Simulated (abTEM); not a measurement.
# RbMgF₃ seen along [001] in a scanning transmission electron microscope

RbMgF₃ (space group Pm3̄m, No. 221), with a = 4.107 Å. Multislice simulation (abTEM) with 200 keV electrons focused to a probe of 25 mrad half-angle, through 33 Å of crystal along [001], with the atoms at rest. The potential is that of free atoms plus the change by bonding from a density by PBE in GPAW (a 550 eV cutoff and 5 × 5 × 5 k-points). The annular bright-field detector collects from 12 to 25 mrad. Symbols in the lower left quarter mark the atom columns.

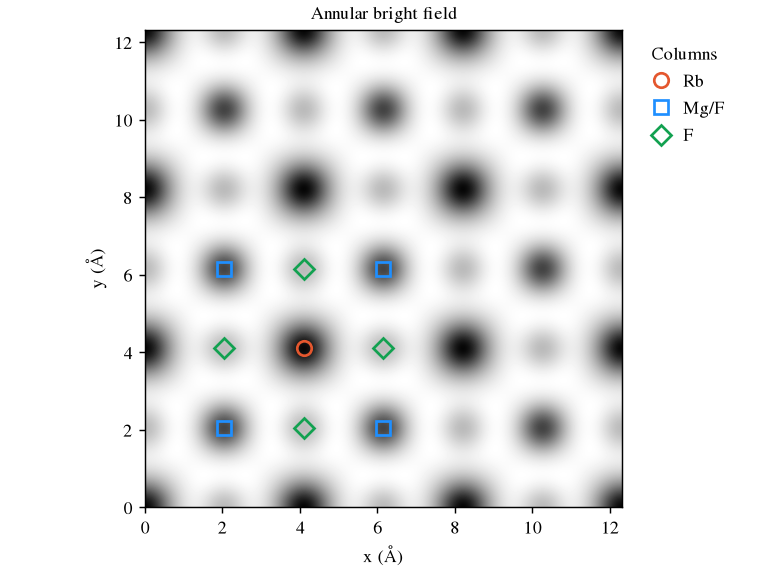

In the annular bright field atoms are dark: the Rb column lies about 22 % under the open gap, Mg/F about 17 % and F about 6 %. In the length of one repeat the Mg/F column holds two atoms and the Rb column one.

The structure is taken as given: this run doesn't tell whether it is the form that the compound takes at room conditions.

Measured cost: 19 s on 1 thread of Arm Neoverse V2, shared host (abTEM, STEM image, RbMgF3).
